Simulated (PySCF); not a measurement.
## CF2: EPR calculation

The run: EPR calculation of CF2, multiplicity 3, SMILES F[C]F. Method and program: UKS BHandHLYP, IGLO-III on C F, non-relativistic, mean-field spin-orbit, GIAO (PySCF 2.14.0).

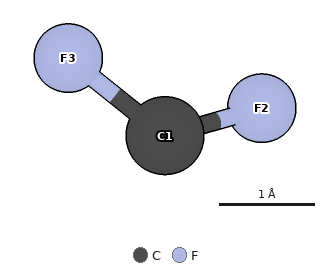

**Figure 1.** The input geometry (ball-and-stick view, seen at a tilt; atoms are numbered from 1 in the order of the input). Bond lengths as drawn: C–F 1.31 Å.

**Summary**

- outcome: converged
- total energy: −237.630849 hartree
- ⟨S²⟩: 2.005
- isotropic g: 2.0027
- hardware: 1 CPU thread, shared host
- wall time: 13 s
- peak memory: 0.3 GiB

**The input**
```
{"job": {"kind": "epr", "xc": "BHandHLYP"}, "charge": 0, "multiplicity": 3}
C      0.168508    -0.411811    -0.022158
F      0.953380     0.632529     0.010733
F     -1.128103    -0.252974     0.004815
```

The first line tells a small driver script what to run in PySCF; the rest is the geometry in Å.

Launched with:
```bash
OMP_NUM_THREADS=1 python <driver script> task.json out
```

**What the program printed**
```
UKS, coarse grid
  cycle   1  E = -237.54394427  |g| = 4.46e-01
  cycle   2  E = -237.54782321  |g| = 5.09e-01
  cycle   3  E = -237.62885728  |g| = 6.13e-02
  cycle   4  E = -237.63047523  |g| = 1.68e-02
  cycle   5  E = -237.63080866  |g| = 3.98e-03
  cycle   6  E = -237.63083750  |g| = 1.40e-03
  cycle   7  E = -237.63083982  |g| = 3.02e-04
UKS, final grid
  cycle   1  E = -237.63084907  |g| = 1.75e-04
  cycle   2  E = -237.63084908  |g| = 1.62e-04
  cycle   3  E = -237.63084909  |g| = 4.76e-05
  cycle   4  E = -237.63084909  |g| = 9.76e-06
internal stability: stable
E = -237.63084909 Eh   <S^2> = 2.0050 (exact 2.0000)
g shifts (ppm)      1          2          3
  rmc          -250       -250       -250
  gc             58          8         28
  oz_so         -35        682       1154
  total        -227        441        932
hyperfine (MHz)  atom isotope    a_iso     a_fc   dipolar eigenvalues
    0   13C     662.76     662.76    -76.72     -3.50     80.21
    1   19F     334.32     334.32   -230.53    100.18    130.35
    2   19F     334.36     334.36   -230.54    100.34    130.20
zero-field splitting (cm-1)  D = -0.5645  E = -0.1348  (spin-spin 0.7245, spin-orbit -0.2401)
```

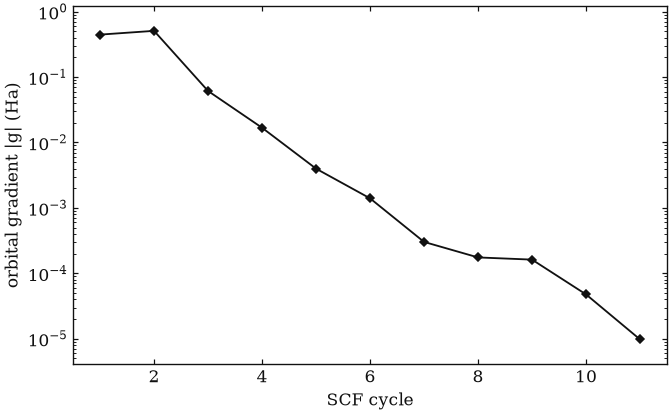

**Figure 2.** Convergence of the self-consistent field: orbital gradient |g| against the SCF cycle. All cycles printed in the log are drawn one after another.

Hardware used: one thread of Arm Neoverse N1. The machine was shared with other jobs.
